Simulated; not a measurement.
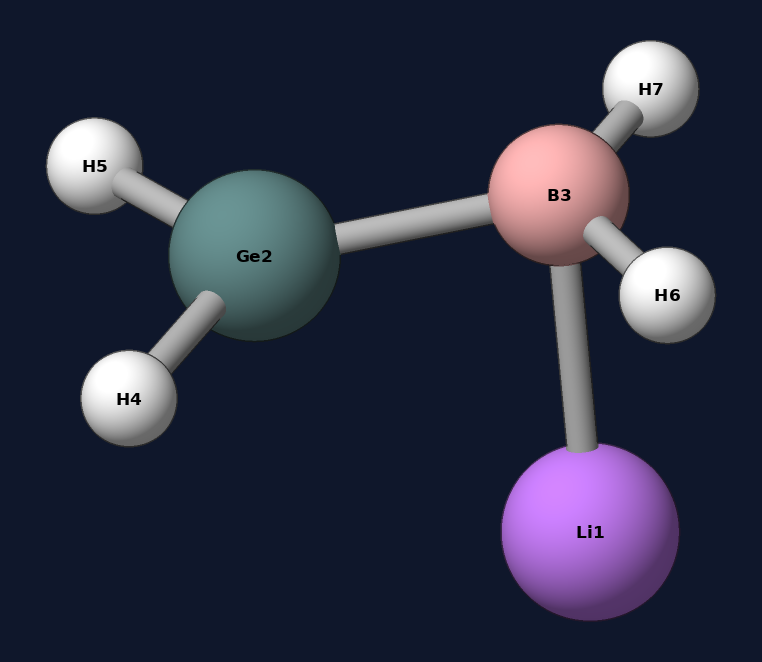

The questions are on Mulliken charges. The geometry was computed by an optimisation with PBE0-D4/def2-TZVP. No frequency run is at hand to confirm it as a minimum. Level of theory: RKS PBE0-D4/def2-TZVP.

Give the Mulliken charges atom by atom.

```json
{"atom": "Li1", "value (e)": "0.65"}
{"atom": "Ge2", "value (e)": "−0.31"}
{"atom": "B3", "value (e)": "−0.35"}
{"atom": "H4", "value (e)": "0.00"}
{"atom": "H5", "value (e)": "0.00"}
{"atom": "H6", "value (e)": "0.00"}
{"atom": "H7", "value (e)": "0.03"}
```

Mulliken values depend strongly on the basis set and can even reverse the polarity of a bond.

Run time: the PBE0-D4/def2-TZVP run behind this (7 atoms in its input) took 19 s (wall time) on 2 threads of Arm Neoverse V2. The host was shared, so the time is rough. The program was a development build.
